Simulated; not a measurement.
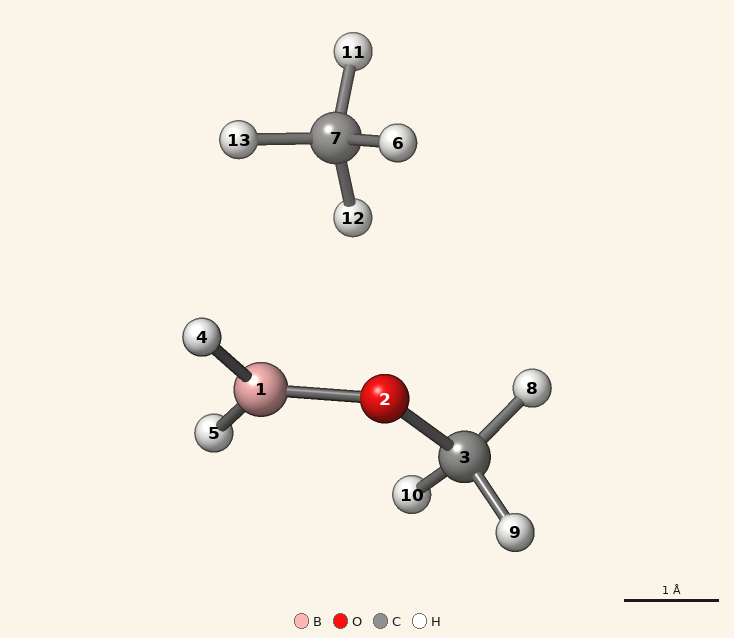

The atoms are numbered. The geometry was computed by an optimisation with PBE0-D4/def2-TZVP. No frequency run is at hand to confirm it as a minimum.

Describe the coordination of atom 2.

O2 has 2 neighbours (B1 at 1.34, C3 at 1.41 Å); the arrangement is bent.

How are the neighbours of atom 3 arranged?

C3 has 4 neighbours (O2 at 1.41, H8 at 1.09, H9 at 1.09, H10 at 1.09 Å); the arrangement is tetrahedral.

Describe the coordination of atom 1.

B1 has 3 neighbours (O2 at 1.34, H4 at 1.20, H5 at 1.20 Å); the arrangement is trigonal planar.

How are the neighbours of atom 7 arranged?

C7 has 4 neighbours (H6 at 1.09, H11 at 1.09, H12 at 1.09, H13 at 1.09 Å); the arrangement is tetrahedral.

Cost: a run of the PBE0-D4/def2-TZVP calculation behind this (13 atoms in its input) took 72 s of wall time on 4 threads of Arm Neoverse V2. The host was shared, and the program was a development build.
